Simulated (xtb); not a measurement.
Energy and gradient calculation, with input and output: CH₁₀OPSi₂ (charge +1)

- system: CH₁₀OPSi₂, charge +1, SMILES C[SiH2]O[SiH2][PH3+]
- method: GFN-FF (xtb 6.7.1)

The geometry comes from this level: GFN2-xTB.

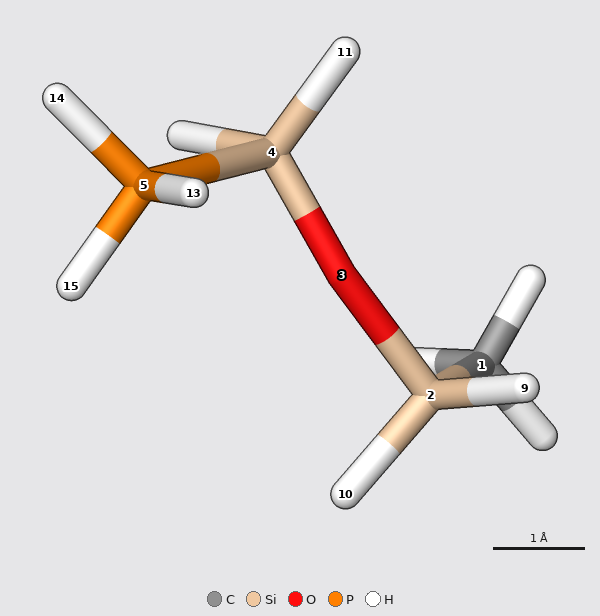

Figure 1. The structure as given in the input (stick view, seen at a tilt; atoms are numbered from 1 in the order of the input). Bond lengths as drawn: C–H 1.09 Å, C–Si 1.89 Å, H–P 1.38 Å, H–Si 1.45 to 1.46 Å, O–Si 1.57 to 1.71 Å and P–Si 2.39 Å.

**Summary**

- outcome: converged
- total energy: −0.234818 hartree
- dispersion energy: −0.007466 hartree
- largest force: 3.671 eV/Å
- hardware: 1 thread of Arm Neoverse N1, 98 GiB of memory available, shared host
- peak memory: 0.071 GiB

**Input file (input.xyz)**
```
15

C     -2.47039     0.64046     1.46440
Si    -1.05181     1.41656     0.49265
O      0.02767     0.13540     0.14371
Si     0.80959    -1.22510     0.06644
P      2.37331    -0.78266    -1.69014
H     -2.11916     0.15203     2.37178
H     -3.00416    -0.10409     0.87636
H     -3.19318     1.39456     1.76218
H     -0.18221     2.31587     1.24091
H     -1.37716     1.85808    -0.85954
H      1.71578    -1.44932     1.18154
H      0.04924    -2.31389    -0.52770
H      3.39252     0.12099    -1.48102
H      3.11743    -1.84989    -2.14225
H      1.91253    -0.30899    -2.89931
```

Launched with:
```bash
xtb --gff --grad -c 1 -- input.xyz > run.log 2> xtb.err
```

**Log**
```
* xtb version 6.7.1
   ID    Z sym.   atoms
    1    6 C      1
    2   14 Si     2, 4
    3    8 O      3
    4   15 P      5
    5    1 H      6-15

           -------------------------------------------------
          |                Calculation Setup                |
           -------------------------------------------------

          program call               : xtb --gff --grad -c 1 -- input.xyz
          coordinate file            : input.xyz
          omp threads                :                     1

          ==================== Thresholds ====================
          CN  :   150.00000
          rep :   500.00000
          disp:  2500.00000
          HB1 :   250.00000
          HB2 :   450.00000

          Pauling EN used:
          Z : 1  EN :  2.20
          Z : 6  EN :  2.55
          Z : 8  EN :  3.44
          Z :14  EN :  1.90
          Z :15  EN :  2.19
          electric field strengths (au): 0.000

           -------------------------------------------------
          |           Force Field Initialization            |
           -------------------------------------------------

          distances ...
          ----------------------------------------
          generating topology and atomic info file ...
          pair mat ...
          computing topology distances matrix with Floyd-Warshall algo ...
          making topology EEQ charges ...
          #fragments for EEQ constrain: 1
          ----------------------------------------
          generating topology and atomic info file ...
          pair mat ...
          computing topology distances matrix with Floyd-Warshall algo ...
          making topology EEQ charges ...
          #fragments for EEQ constrain: 1
          rings ...
          # BATM   78
          # H in HB   10

  atom   neighbors  erfCN metchar sp-hybrid imet pi  qest     coordinates
    1  C       4    3.48   0.00         3    0    0  -0.100   -4.668361    1.210294    2.767315
    2  Si      4    3.48   0.04         3    0    0   0.250   -1.987633    2.676910    0.930974
    3  O       2    1.92   0.00         3    0    0  -0.335    0.052289    0.255869    0.271573
    4  Si      4    3.47   0.04         3    0    0   0.235    1.529903   -2.315103    0.125553
    5  P       4    3.47   0.00         3    0    0   0.006    4.484906   -1.479013   -3.193902
    6  H       1    0.97   0.00         0    0    0   0.119   -4.004632    0.287295    4.482015
    7  H       1    0.97   0.00         0    0    0   0.119   -5.677040   -0.196702    1.656080
    8  H       1    0.97   0.00         0    0    0   0.119   -6.034236    2.635336    3.330038
    9  H       1    0.96   0.01         0    0    0   0.070   -0.344327    4.376360    2.344980
   10  H       1    0.96   0.01         0    0    0   0.070   -2.602455    3.511262   -1.624295
   11  H       1    0.96   0.01         0    0    0   0.071    3.242354   -2.738818    2.232787
   12  H       1    0.96   0.01         0    0    0   0.071    0.093050   -4.372618   -0.997208
   13  H       1    0.98   0.00         0    0    0   0.102    6.410934    0.228638   -2.798722
   14  H       1    0.98   0.00         0    0    0   0.102    5.891089   -3.495785   -4.048266
   15  H       1    0.98   0.00         0    0    0   0.102    3.614158   -0.583906   -5.478902

          #atoms :   15
          #bonds :   14
          #angl  :   25
          #tors  :   26
          #nmol  :   1
          #optfrag :   1
           -------------------------------------------------
          |                   G F N - F F                   |
          |          A general generic force-field          |
          |                  Version 1.0.3                  |
           -------------------------------------------------
          Number of HB bonds (bound hydrogen)     42
          Number of HB bonds (unbound hydrogen)   8
          Number of XB bonds                      0

 E+G (total)                   0 d,  0 h,  0 min,  0.000 sec
 distance/D3 list               ...        0 min,  0.000 sec (  0.704%)
 non bonded repulsion           ...        0 min,  0.000 sec (  6.689%)
 dCN                            ...        0 min,  0.000 sec (  4.534%)
 EEQ energy and q               ...        0 min,  0.000 sec ( 11.598%)
 D3                             ...        0 min,  0.000 sec (  8.582%)
 EEQ gradient                   ...        0 min,  0.000 sec (  2.165%)
 bonds                          ...        0 min,  0.000 sec (  6.465%)
 bend and torsion               ...        0 min,  0.000 sec ( 13.359%)
 bonded ATM                     ...        0 min,  0.000 sec (  4.098%)
 HB/XB (incl list setup)        ...        0 min,  0.000 sec ( 36.769%)

         :::::::::::::::::::::::::::::::::::::::::::::::::::::
         ::                     SUMMARY                     ::
         :::::::::::::::::::::::::::::::::::::::::::::::::::::
         :: total energy              -0.234817501077 Eh    ::
         :: gradient norm              0.104679884739 Eh/a0 ::
         ::.................................................::
         :: bond energy               -1.609993166465 Eh    ::
         :: angle energy               0.042823946938 Eh    ::
         :: torsion energy             0.000046155789 Eh    ::
         :: repulsion energy           0.070445128650 Eh    ::
         :: electrostat energy         1.269259296408 Eh    ::
         :: dispersion energy         -0.007465641706 Eh    ::
         :: HB energy                 -0.000000014716 Eh    ::
         :: XB energy                  0.000000000000 Eh    ::
         :: bonded atm energy          0.000066794025 Eh    ::
         :: external energy            0.000000000000 Eh    ::
         :: add. restraining           0.000000000000 Eh    ::
         :: total charge               1.000000000000 e     ::
         :::::::::::::::::::::::::::::::::::::::::::::::::::::

           -------------------------------------------------
          |                Property Printout                |
           -------------------------------------------------

molecular dipole:
                 x           y           z       tot (Debye)
 q only:        0.180      -0.125      -0.121       0.636

           -------------------------------------------------
          | TOTAL ENERGY               -0.234817501077 Eh   |
          | GRADIENT NORM               0.104679884739 Eh/α |
           -------------------------------------------------
########################################################################
[WARNING] Runtime exception occurred
-1- gfnff_setup: Could not read topology file.
########################################################################

------------------------------------------------------------------------
------------------------------------------------------------------------
 total:
 *  cpu-time:     0 d,  0 h,  0 min,  0.004 sec
 * ratio c/w:     0.997 speedup
 SCF:
 *  cpu-time:     0 d,  0 h,  0 min,  0.001 sec
 * ratio c/w:     0.999 speedup
```

**Standard error**
```
normal termination of xtb
```
